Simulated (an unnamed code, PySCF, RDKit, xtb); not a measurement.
# CH5ClN2OW: ranking a sample of isomers

Which of a sample of isomers of CH5ClN2OW is the most stable in the gas at 298.15 K, and what are its properties? The sample is small against all isomers, and the most stable one of this formula need not be in it. One structure proposed beforehand is put among the starts (marked given), to see whether the search confirms or beats it.

Plan: many cheap relaxations first (GFN2-xTB), then density-functional screening, relaxation at PBE0-D4/def2-SVP, vibrations (at GFN2-xTB) and a final energy. The numbers are computed, not measured.

1 further run of the same task is left out (set aside as unsound or not needed).

## (1) Candidates

Isomers were drawn by moving bonds and hydrogen atoms under normal valences; this is a sample, not all of them. O–O, O–halogen and N–halogen bonds and N–N–N chains are not drawn. That gives 1 candidate.

| label | SMILES | spin |
| --- | --- | --- |
| c059 | C[N]=[W]([NH2])(=[O])[Cl] | singlet |

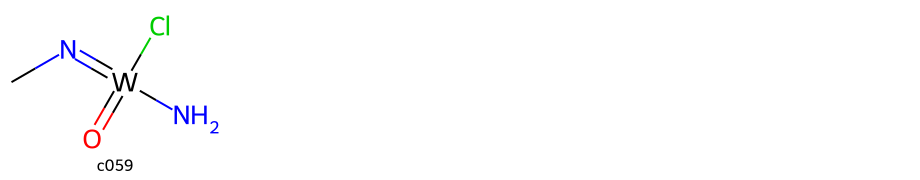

Structural formulas of the candidates.

Candidates are built by distance geometry, with a force field where one applies, in up to four conformers (letters a to d). 6 more come from a given structure, shaken or with two atoms exchanged.

## (2) First filter: tight binding

All 10 starts are relaxed the same way. One of them, c286 (given structure shaken), in full:

start.xyz

```xyz
11
c286
C     -0.180800    -0.575600     1.688343
Cl    -1.414515     2.785881    -0.471448
N     -0.475221    -0.903227     0.364183
N      0.457968     0.049512    -2.711596
O      2.058091     1.918974    -0.147567
W      0.370437     1.346540    -0.506933
H     -2.151565    -1.364315     1.831988
H     -0.387515    -1.850415     1.688994
H     -0.677992    -0.841805     2.605442
H      1.400910     0.809939    -3.422091
H      0.092561    -0.692784    -2.925756
```

Launch:

```console
$ xtb start.xyz --gfn 2 --opt
```

Standard output (excerpt; [...] marks lines left out):

```text
* xtb version 6.7.1
[...]
          :  # basis functions                  41          :
[...]
          :  # electrons                        38          :
[...]
          :  Hamiltonian                  GFN2-xTB          :
[...]
          :  net charge                          0          :
          :  unpaired electrons                  0          :
[...]
   *** convergence criteria satisfied after 50 iterations ***
[...]
   *** GEOMETRY OPTIMIZATION CONVERGED AFTER 27 ITERATIONS ***
[...]
   *** convergence criteria satisfied after 4 iterations ***
[...]
         ::                     SUMMARY                     ::
         :::::::::::::::::::::::::::::::::::::::::::::::::::::
         :: total energy             -21.667600533119 Eh    ::
         :: gradient norm              0.000349919545 Eh/a0 ::
         :: HOMO-LUMO gap              2.664494745606 eV    ::
         ::.................................................::
         :: SCC energy               -21.820758219018 Eh    ::
         :: -> isotropic ES            0.030724871040 Eh    ::
         :: -> anisotropic ES          0.004937713857 Eh    ::
         :: -> anisotropic XC          0.005174182208 Eh    ::
         :: -> dispersion             -0.008150202272 Eh    ::
         :: repulsion energy           0.153157685899 Eh    ::
         :: add. restraining           0.000000000000 Eh    ::
         :: total charge               0.000000000000 e     ::
         :::::::::::::::::::::::::::::::::::::::::::::::::::::
[...]
        19        2.0000           -0.3675127             -10.0005 (HOMO)
        20                         -0.2695943              -7.3360 (LUMO)
[...]
     #   Z          covCN         q      C6AA      α(0)
     1   6          3.697    -0.006    20.863     6.534
     2  17          0.864    -0.138   103.415    15.557
     3   7          1.792    -0.344    29.778     8.083
     4   7          2.597    -0.373    29.644     8.086
     5   8          0.830    -0.468    23.091     6.442
     6  74          3.475     0.746   431.417    45.810
     7   1          0.924     0.052     2.290     2.366
     8   1          0.924     0.063     2.160     2.298
     9   1          0.923     0.066     2.133     2.284
    10   1          0.860     0.202     1.097     1.641
    11   1          0.860     0.201     1.103     1.645
[...]
     #   Z sym  total        # sym  WBO       # sym  WBO       # sym  WBO
 ---------------------------------------------------------------------------
     1   6      3.986 --     3      1.039     7      0.961     8      0.947
                             9      0.940
     2  17      1.485 --     6      1.240
     3   7      3.418 --     6      2.172     1      1.039
     4   7      3.262 --     6      1.292    11      0.892    10      0.881
     5   8      2.420 --     6      2.171
     6  74      7.210 --     3      2.172     5      2.171     4      1.292
                             2      1.240
     7   1      0.997 --     1      0.961
     8   1      0.993 --     1      0.947
     9   1      0.995 --     1      0.940
    10   1      0.959 --     4      0.881
    11   1      0.960 --     4      0.892
[...]
molecular dipole:
                 x           y           z       tot (Debye)
 q only:       -0.626      -1.187      -0.773
   full:       -0.544      -0.817      -1.220       3.981
molecular quadrupole (traceless):
[...]
          | TOTAL ENERGY              -21.667600533119 Eh   |
          | GRADIENT NORM               0.000349919545 Eh/α |
          | HOMO-LUMO GAP               2.664494745606 eV   |
           -------------------------------------------------
[...]
```

## (3) The minima found

10 of the 10 relaxations converged; 7 ended on a minimum already found. 3 distinct structures remain:

| label | start | SMILES after | spin | energy (kcal/mol) |
| --- | --- | --- | --- | --- |
| c685 | altered | C[N]=[W]([NH2])(=[O])[Cl] | singlet | 0.0 |
| c892 | altered | [NH][W]([NH2])([Cl])[CH][OH] ‡ | singlet | 39.9 |
| c131 | altered | C[N]=[W]([NH2])(=[O])[Cl] | triplet | 58.3 |

‡ marks the bonded skeleton alone, with all bonds drawn single: no Lewis structure was assigned that passes a check against the bond lengths.

GFN2-xTB has no spin polarisation, so it can't rank spin states and is rough for open shells.

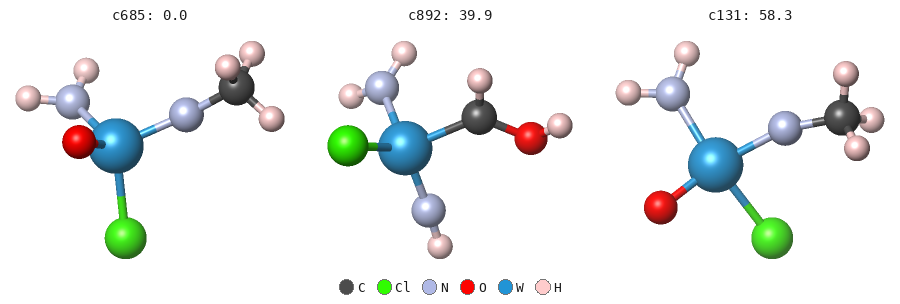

The 3 lowest minima that did not fall apart, with their GFN2-xTB energies in kcal/mol.

## (4) Second filter: single points

A choice of the minima (the low ones first, few conformers of a pattern, up to a cap) and the lowest that fell apart get a single point at r2SCAN-D4/def2-SVP on the tight-binding geometry. The lowest singlets are also tried as triplets at the same geometry (label ending in t). The first, c685:

input.yaml

```yaml
crystal:
  periodic: [false, false, false]
  atoms:
    - {symbol: C, position_ang: [-0.526927, -1.018370, 1.795894]}
    - {symbol: Cl, position_ang: [-1.328642, 2.712080, -0.548617]}
    - {symbol: N, position_ang: [-0.414120, -0.144505, 0.683982]}
    - {symbol: N, position_ang: [0.527933, 0.252281, -2.154973]}
    - {symbol: O, position_ang: [1.665405, 1.816070, 0.120762]}
    - {symbol: W, position_ang: [0.215937, 1.125576, -0.399706]}
    - {symbol: H, position_ang: [-1.325803, -0.680713, 2.467202]}
    - {symbol: H, position_ang: [-0.773220, -2.035569, 1.469659]}
    - {symbol: H, position_ang: [0.415479, -1.050591, 2.361207]}
    - {symbol: H, position_ang: [1.248533, 0.612780, -2.792877]}
    - {symbol: H, position_ang: [0.300339, -0.693726, -2.472106]}
basis:
  gaussian: {orbitals: def2-SVP}
hamiltonian: {xc: r2scan, dispersion: d4}
scf: {lower_state_search: "off"}
output: {orbitals: {seedname: orbitals}}
```

Launch:

```console
$ dft run input.yaml --threads 2 --pin off --max-ram 6090MiB --events-out events.jsonl --progress --plain --runs-dir runs
```

Standard output (excerpt; [...] marks lines left out):

```text
Warning: RAYON_NUM_THREADS=2 ignored (pool sized by the plan → 2); use --threads N
Functional definition: r2SCAN
  name "r2SCAN"
[...]
1437 factors; their error is unknown
[...]
mean field -20486.90982319 eV, -752.8800494761 hartree, gradient 8.3e-6 eV, S^2 0.000000; 0 other end points of the search recorded, 0 dependent functions left out
reference -20486.90984564 eV, -752.8800503010 hartree; 32, 32 occupied and 99, 99 virtual orbitals, 1437 factors
Total energy: -20486.98373317 eV, -752.8827656177 hartree
Checks for a lower state left out: stability, starts, cluster_reference, orbital_swaps, neighbouring_geometries, increment
```

Wall time 3.9 s (2 threads of Arm Neoverse V1, shared host); peak memory 0.17 GiB.

Relative energies in kcal/mol, each column from its lowest structure that stays in one piece:

| label | SMILES | spin | GFN2-xTB | r2SCAN-D4/def2-SVP |
| --- | --- | --- | --- | --- |
| c685 | C[N]=[W]([NH2])(=[O])[Cl] | singlet | 0.0 | 0.0 |
| c892 | [NH][W]([NH2])([Cl])[CH][OH] ‡ | singlet | 39.9 | 61.3 |
| c131 | C[N]=[W]([NH2])(=[O])[Cl] | triplet | 58.3 | 74.1 |
| c892t | [NH][W]([NH2])([Cl])[CH][OH] ‡ | triplet | – | 113.0 |

‡ marks the bonded skeleton alone, with all bonds drawn single: no Lewis structure was assigned that passes a check against the bond lengths.

## (5) Third filter: density-functional geometries

3 candidates are relaxed at PBE0-D4/def2-SVP (chosen among the lowest in one piece, with other spins of them). The first, c685:

input.yaml

```yaml
crystal:
  periodic: [false, false, false]
  atoms:
    - symbol: C
      position_ang: [-0.526927, -1.018370, 1.795894]
    - symbol: Cl
      position_ang: [-1.328642, 2.712080, -0.548617]
    - symbol: "N"
      position_ang: [-0.414120, -0.144505, 0.683982]
    - symbol: N
      position_ang: [0.527933, 0.252281, -2.154973]
    - symbol: O
      position_ang: [1.665405, 1.816070, 0.120762]
    - symbol: W
      position_ang: [0.215937, 1.125576, -0.399706]
    - symbol: H
      position_ang: [-1.325803, -0.680713, 2.467202]
    - symbol: H
      position_ang: [-0.773220, -2.035569, 1.469659]
    - symbol: H
      position_ang: [0.415479, -1.050591, 2.361207]
    - symbol: H
      position_ang: [1.248533, 0.612780, -2.792877]
    - symbol: H
      position_ang: [0.300339, -0.693726, -2.472106]
basis:
  gaussian: {orbitals: def2-SVP}
hamiltonian: {xc: pbe0, dispersion: d4}
scf: {lower_state_search: "off"}
relax: {f_tol: 0.006}
```

Launch:

```console
$ dft run input.yaml --threads 2 --pin off --max-ram 6090MiB --events-out events.jsonl --progress --plain --runs-dir runs
```

Standard output (excerpt; [...] marks lines left out):

```text
Warning: RAYON_NUM_THREADS=2 ignored (pool sized by the plan → 2); use --threads N
[...]
Functional definition: PBE0
  name "PBE0"
[...]
1420 factors; integrals over basis functions are off by at most 2.6e-4 eV
[...]
mean field -20478.28933041 eV, -752.5632522095 hartree, gradient 3.0e-6 eV, S^2 0.000000; 0 other end points of the search recorded, 0 dependent functions left out
[...]
reference -20478.28938052 eV, -752.5632540512 hartree; 32, 32 occupied and 99, 99 virtual orbitals, 1420 factors
relax step   1: F+E_penalty+E_count = -20478.54330103 eV  Δ(F+E_penalty+E_count) = +0.000e0 eV  max|allowed force component| = 3.267e0 eV/Å  Δτ_max = 0.0000 Å  (18 SCF iters, accepted)
[...]
relax step   4: F+E_penalty+E_count = -20478.73841590 eV  Δ(F+E_penalty+E_count) = -3.288e-3 eV  max|allowed force component| = 1.136e-1 eV/Å  Δτ_max = 0.0239 Å  (25 SCF iters, accepted)
[...]
Atom 2 at    -0.446297    -0.149184     0.605908 Å, force    -0.002333    -0.000912     0.000558 eV/Å
Atom 3 at     0.523246     0.233846    -2.119530 Å, force     0.003419     0.004721    -0.002350 eV/Å
Atom 4 at     1.688501     1.661017     0.219676 Å, force    -0.001211    -0.001786    -0.000926 eV/Å
Atom 5 at     0.202397     1.106403    -0.417440 Å, force     0.003850     0.003073    -0.002050 eV/Å
Atom 6 at    -1.396470    -0.768415     2.344157 Å, force     0.002561    -0.000661    -0.001738 eV/Å
Atom 7 at    -0.553153    -2.045819     1.440419 Å, force     0.000642     0.000051     0.001004 eV/Å
Atom 8 at     0.391259    -0.862781     2.395328 Å, force    -0.000175    -0.000405     0.000329 eV/Å
Atom 9 at     1.238274     0.559429    -2.766312 Å, force    -0.000932    -0.000508     0.000258 eV/Å
Atom 10 at     0.184309    -0.684123    -2.389434 Å, force    -0.001615    -0.002571     0.002041 eV/Å
Dipole moment:    -0.040615    -0.729296    -0.292234 e Å
Checks for a lower state left out: stability, starts, cluster_reference, orbital_swaps, neighbouring_geometries, increment
```

Wall time 62 s (2 threads of Arm Neoverse V1, shared host); peak memory 0.29 GiB.

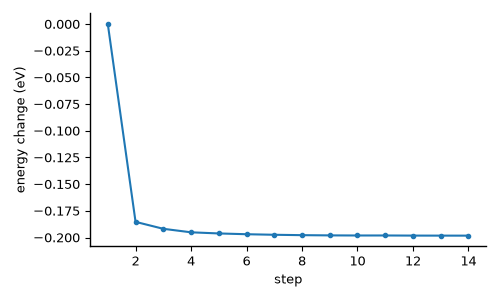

Energy along the run, all evaluated steps.

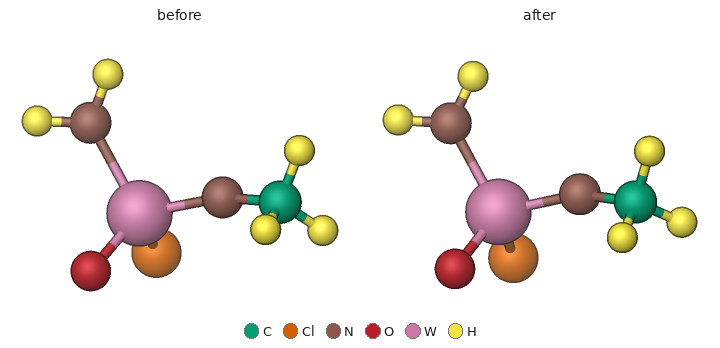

Before and after, at one scale.

After the run. Bond lengths: C1–N3 1.417 Å, Cl2–W6 2.313 Å, N3–W6 1.745 Å, N4–W6 1.939 Å, O5–W6 1.709 Å, C1–H7 1.103 Å, C1–H8 1.104 Å, C1–H9 1.104 Å, N4–H10 1.018 Å, N4–H11 1.015 Å. Some angles: C1–N3–W6 155.6°, Cl2–W6–N3 108.6°, Cl2–W6–N4 113.8°, Cl2–W6–O5 110.7°, N3–W6–N4 104.6°, N3–W6–O5 109.8°, N4–W6–O5 109.2°, N3–C1–H7 110.2°, N3–C1–H8 110.2°, N3–C1–H9 112.2°.

## (6) Ranking at PBE0-D4/def2-SVP

| label | spin | r2SCAN-D4/def2-SVP (kcal/mol) | PBE0-D4/def2-SVP, relaxed (kcal/mol) | time |
| --- | --- | --- | --- | --- |
| c685 | singlet | 0.0 | 0.0 | 62 s |
| c892 | singlet | 61.3 | 55.6 | 62 s |
| c131 | triplet | 74.1 | 62.6 | 7.2 min |

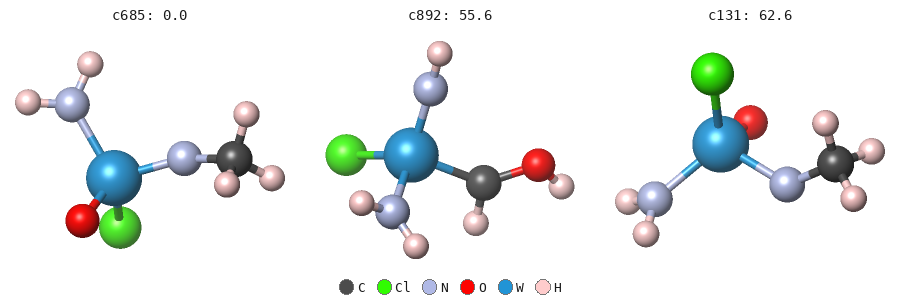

The relaxed structures, with energies at PBE0-D4/def2-SVP in kcal/mol.

## (7) Are they minima? Harmonic frequencies

The lowest few in one piece go on as finalists. In this search the thermal terms come from GFN2-xTB at its own nearest minimum. The first, c685:

start.xyz

```xyz
11
c685
C     -0.494366    -0.987544     1.747654
Cl    -1.332786     2.832485    -0.529999
N     -0.446297    -0.149184     0.605908
N      0.523246     0.233846    -2.119530
O      1.688501     1.661017     0.219676
W      0.202397     1.106403    -0.417440
H     -1.396470    -0.768415     2.344157
H     -0.553153    -2.045819     1.440419
H      0.391259    -0.862781     2.395328
H      1.238274     0.559429    -2.766312
H      0.184309    -0.684123    -2.389434
```

Launch:

```console
$ xtb start.xyz --gfn 2 --ohess tight
```

Standard output (excerpt; [...] marks lines left out):

```text
* xtb version 6.7.1
[...]
          :  # basis functions                  41          :
[...]
          :  # electrons                        38          :
[...]
          :  Hamiltonian                  GFN2-xTB          :
[...]
          :  net charge                          0          :
          :  unpaired electrons                  0          :
[...]
   *** convergence criteria satisfied after 27 iterations ***
[...]
   *** GEOMETRY OPTIMIZATION CONVERGED AFTER 11 ITERATIONS ***
[...]
   *** convergence criteria satisfied after 3 iterations ***
[...]
         ::                     SUMMARY                     ::
         :::::::::::::::::::::::::::::::::::::::::::::::::::::
         :: total energy             -21.667778635586 Eh    ::
         :: gradient norm              0.000186029183 Eh/a0 ::
         :: HOMO-LUMO gap              2.658586150906 eV    ::
         ::.................................................::
         :: SCC energy               -21.820793256323 Eh    ::
         :: -> isotropic ES            0.030736309426 Eh    ::
         :: -> anisotropic ES          0.004865255280 Eh    ::
         :: -> anisotropic XC          0.005127488951 Eh    ::
         :: -> dispersion             -0.008154972562 Eh    ::
         :: repulsion energy           0.153014620737 Eh    ::
         :: add. restraining           0.000000000000 Eh    ::
         :: total charge              -0.000000000000 e     ::
         :::::::::::::::::::::::::::::::::::::::::::::::::::::
[...]
        19        2.0000           -0.3670650              -9.9883 (HOMO)
        20                         -0.2693639              -7.3298 (LUMO)
[...]
molecular dipole:
                 x           y           z       tot (Debye)
 q only:       -0.546      -1.241      -0.743
   full:       -0.493      -0.876      -1.199       3.979
molecular quadrupole (traceless):
[...]
          | TOTAL ENERGY              -21.667778635599 Eh   |
          | TOTAL ENTHALPY            -21.590257388289 Eh   |
          | TOTAL FREE ENERGY         -21.637138378310 Eh   |
          | GRADIENT NORM               0.000185932538 Eh/α |
[...]
```

## (8) Zero-point energy and free-energy terms

As xtb prints them, at 298.15 K, with its own treatment of low modes:

| label | SMILES | spin | lowest mode (cm⁻¹) | zero-point (kcal/mol) | G − E (kcal/mol) |
| --- | --- | --- | --- | --- | --- |
| c685 | C[N]=[W]([NH2])(=[O])[Cl] | singlet | 48 | 42.0 | 19.2 |
| c892 | [NH][W]([NH2])([Cl])[CH][OH] ‡ | singlet | 79 | 40.6 | 18.1 |
| c131 | C[N]=[W]([NH2])(=[O])[Cl] | triplet | 57 | 40.8 | 17.7 |

‡ marks the bonded skeleton alone, with all bonds drawn single: no Lewis structure was assigned that passes a check against the bond lengths.

## (9) Energies at the top level

Each finalist gets a single point at CCSD(T)/def2-SVP + MP2/def2-TZVPP - MP2/def2-SVP.

c685, CCSD(T)/def2-SVP:

input.yaml

```yaml
crystal:
  periodic: [false, false, false]
  atoms:
    - symbol: C
      position_ang: [-0.494366, -0.987544, 1.747654]
    - symbol: Cl
      position_ang: [-1.332786, 2.832485, -0.529999]
    - symbol: "N"
      position_ang: [-0.446297, -0.149184, 0.605908]
    - symbol: N
      position_ang: [0.523246, 0.233846, -2.119530]
    - symbol: O
      position_ang: [1.688501, 1.661017, 0.219676]
    - symbol: W
      position_ang: [0.202397, 1.106403, -0.417440]
    - symbol: H
      position_ang: [-1.396470, -0.768415, 2.344157]
    - symbol: H
      position_ang: [-0.553153, -2.045819, 1.440419]
    - symbol: H
      position_ang: [0.391259, -0.862781, 2.395328]
    - symbol: H
      position_ang: [1.238274, 0.559429, -2.766312]
    - symbol: H
      position_ang: [0.184309, -0.684123, -2.389434]
basis:
  gaussian:
    orbitals: def2-SVP
correlation:
  method: ccsd_t
  frozen_orbitals: {Cl: 5, C: 1, H: 0, "N": 1, O: 1, W: 0}
```

Launch:

```console
$ dft run input.yaml --threads 2 --pin off --max-ram 6090MiB --events-out events.jsonl --progress --plain --runs-dir runs
```

Standard output (excerpt; [...] marks lines left out):

```text
Warning: RAYON_NUM_THREADS=2 ignored (pool sized by the plan → 2); use --threads N
Functional definition: HF
  name "HF"
[...]
1292 factors; integrals over basis functions are off by at most 1.5e-3 eV
[...]
mean field -20414.29249464 eV, -750.2114118734 hartree, gradient 5.8e-6 eV, S^2 0.000000; 0 other end points of the search recorded, 0 dependent functions left out
9 core orbitals not correlated: weight in the atoms' cores, before any rotation towards them, 1.000 or more for the frozen orbitals, at most 0.000 for the correlated occupied ones
reference -20414.29249464 eV, -750.2114118734 hartree; 23, 23 occupied and 99, 99 virtual orbitals, 1292 factors
second order -32.80373983 eV of doubles, -0.00000000 eV of singles
cycle   1  -30.08142662 eV  change     2.7e0 eV  update   2.8e-1
[...]
cycle  14  -32.04059171 eV  change    1.6e-5 eV  update   3.8e-6
perturbative correction -1.49647448 eV, -0.0549944229 hartree
Total energy: -20447.82956083 eV, -751.4438763239 hartree
```

Wall time 59 s (2 threads of Arm Neoverse V1, shared host); peak memory 1 GiB.

## (10) c685 at MP2/def2-TZVPP

Changes to input.yaml since step 9:

```diff
@@ -7,5 +7,5 @@
       position_ang: [-1.332786, 2.832485, -0.529999]
+    - symbol: N
+      position_ang: [-0.446297, -0.149184, 0.605908]
     - symbol: "N"
-      position_ang: [-0.446297, -0.149184, 0.605908]
-    - symbol: N
       position_ang: [0.523246, 0.233846, -2.119530]
@@ -27,5 +27,5 @@
   gaussian:
-    orbitals: def2-SVP
+    orbitals: def2-TZVPP
 correlation:
-  method: ccsd_t
+  method: mp2
   frozen_orbitals: {Cl: 5, C: 1, H: 0, "N": 1, O: 1, W: 0}
```

Launch:

```console
$ dft run input.yaml --threads 2 --pin off --max-ram 6090MiB --events-out events.jsonl --progress --plain --runs-dir runs
```

Standard output:

```text
Warning: RAYON_NUM_THREADS=2 ignored (pool sized by the plan → 2); use --threads N
[... 2 set-up lines as earlier in the session ...]
  exchange = exact_x
  correlation = 0
1800 factors; integrals over basis functions are off by at most 1.0e-3 eV
mean field evaluation 1: about -20415.5178 eV, gradient 7.6e1 eV
mean field evaluation 2: about -20415.8441 eV, gradient 7.6e1 eV
mean field evaluation 4: about -20426.6336 eV, gradient 1.0e1 eV
mean field evaluation 8: about -20426.9119 eV, gradient 1.3e0 eV
mean field evaluation 16: about -20426.9182 eV, gradient 2.8e-6 eV
mean field -20426.91822795 eV, -750.6753990148 hartree, gradient 3.0e-6 eV, S^2 0.000000; 0 other end points of the search recorded, 0 dependent functions left out
9 core orbitals not correlated: weight in the atoms' cores, before any rotation towards them, 1.000 or more for the frozen orbitals, at most 0.000 for the correlated occupied ones
reference -20426.91822795 eV, -750.6753990148 hartree; 23, 23 occupied and 260, 260 virtual orbitals, 1800 factors
second order -42.23241061 eV of doubles, -0.00000000 eV of singles
Total energy: -20469.15063857 eV, -752.2274114787 hartree
```

Wall time 13 s (2 threads of Arm Neoverse V1, shared host); peak memory 0.83 GiB.

[end of part 1 of 2]
